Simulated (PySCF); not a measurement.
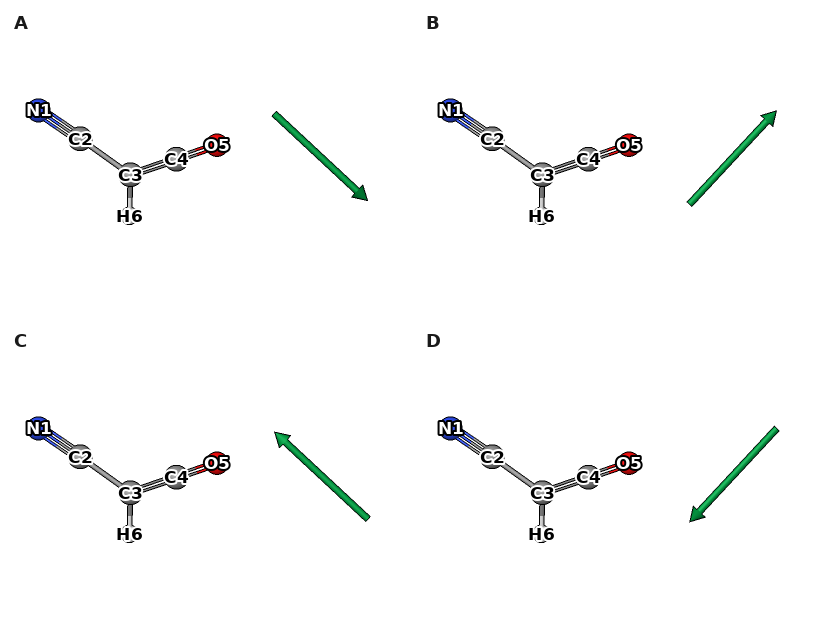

The same molecule four times, each with an arrow. The geometry was computed by an optimisation with GFN2-xTB. No frequency run is at hand to confirm it as a minimum. Properties computed with PBE0/pcSseg-1, gas phase (PySCF 2.14.0).

### Which arrow points along the dipole moment, from the negative to the positive end?

A. The dipole moment is 3.57 D; it points from the side of N1 to the side of O5 (the outermost atoms at the two ends).

Run time: the PBE0/pcSseg-1 NMR shielding run behind this (6 atoms in its input) needed 4.4 s (wall time) on one thread (processor not recorded).
